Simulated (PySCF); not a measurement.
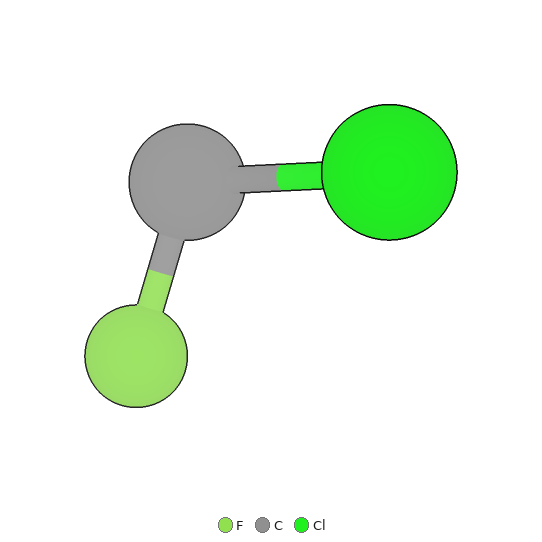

Every bond is drawn as one stick, whatever its order.

> Give the formula.

CClF, 3 atoms: 1 carbon, 1 chlorine and 1 fluorine.

> Name some functional groups or characteristic bonds that it holds.

Among them: C–F bond, C–Cl bond.

> Give the symmetry (Schoenflies symbol).

Cs.

> How many bonds of each kind are drawn?

1 C–F, 1 C–Cl.

The parts below concern this one geometry. Atoms keep their numbers from picture to picture. The computed structure is the end point of a PBE0-D3(BJ)/def2-SVP optimisation. No frequency run is at hand to confirm it as a minimum.

### Geometry

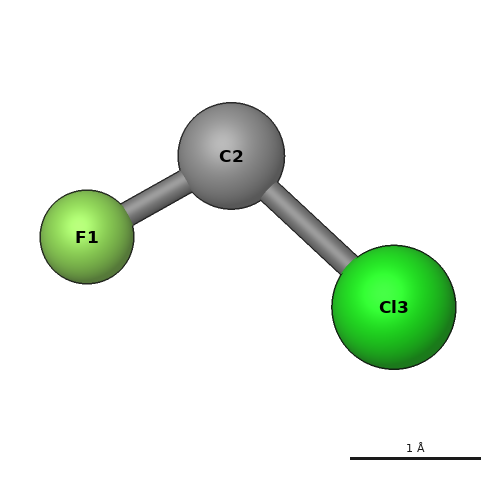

Numbered structure. No frequency run is at hand to confirm it as a minimum.

Which atoms are bonded, and how long are the bonds?

```json
{"bond": "F1–C2", "length (Å)": "1.285", "order": "single"}
{"bond": "C2–Cl3", "length (Å)": "1.744", "order": "single"}
```

### Levels of theory compared

No frequency run is at hand to confirm it as a minimum. Program: PySCF 2.14.0.

At this fixed geometry, give HOMO energy (eV), HOMO–LUMO gap (eV) at these levels: PBE0/6-31+G*; PBE0/aug-cc-pVDZ; PBE0/aug-cc-pVTZ; PBE0/def2-TZVPD.

```
           level  HOMO energy (eV)  HOMO–LUMO gap (eV)
    PBE0/6-31+G*             −8.19                5.19
PBE0/aug-cc-pVDZ             −8.18                5.19
PBE0/aug-cc-pVTZ             −8.16                5.20
 PBE0/def2-TZVPD             −8.14                5.18
```

### Excitation

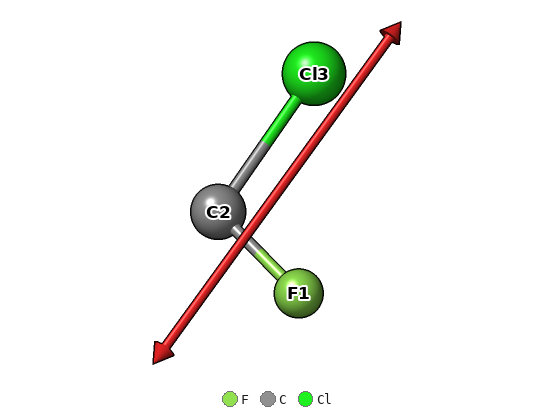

The double arrow shows the direction of the transition dipole to excited singlet state 4 (its length means nothing). No frequency run is at hand to confirm it as a minimum. Properties computed with TDDFT PBE0/6-31+G*, vertical, gas phase, core orbitals frozen in the response (PySCF 2.14.0).

> How is the transition polarised?

In the molecular plane, nearly parallel to the C2–Cl3 bond.

> Give its energy, strength and character.

7.54 eV (164 nm), oscillator strength 0.30, mainly HOMO → LUMO+1 (weight 0.58); transition dipole 3.26 D.

### Polarisability

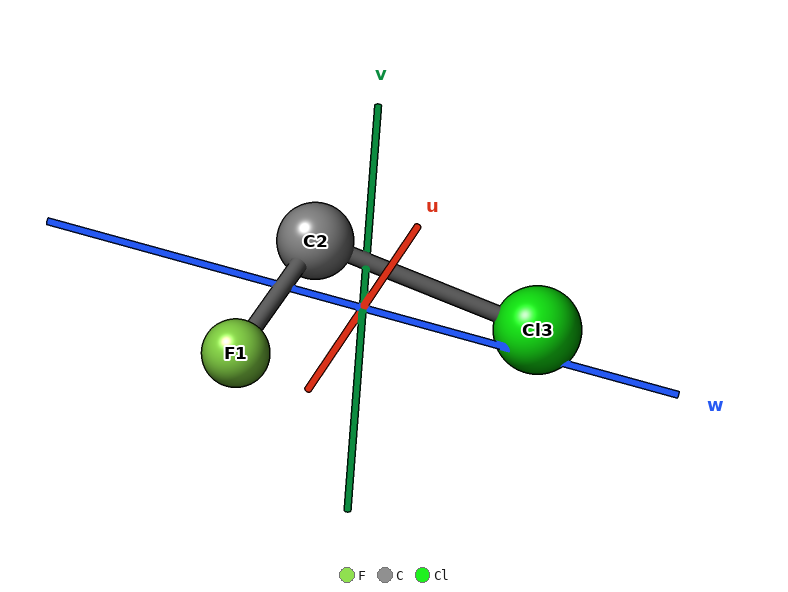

The lines u, v and w are the principal axes of the static dipole polarisability. No frequency run is at hand to confirm it as a minimum. Level of theory: PBE0/aug-cc-pVTZ (PySCF 2.14.0).

> Along which axis is the molecule most polarisable, and along which least?

Most along w (in the molecular plane, nearly parallel to the C2–Cl3 bond), least along u (normal to the molecular plane).

> Give the three principal values.

u 23.4, v 25.8, w 40.6 bohr³; mean 29.9, anisotropy 16.2 bohr³.

Wall times with 3 atoms in the input: TDDFT PBE0/6-31+G*, 1.2 s; TDDFT PBE0/aug-cc-pVDZ, 1.6 s; TDDFT PBE0/def2-TZVPD, 2.7 s; TDDFT PBE0/aug-cc-pVTZ, 3.3 s; PBE0-D3(BJ)/def2-SVP geometry optimisation, 4.5 s. They ran on one thread of Arm Neoverse V2. The times give a sense of scale, and aren't a controlled comparison. The hosts were shared with other jobs.
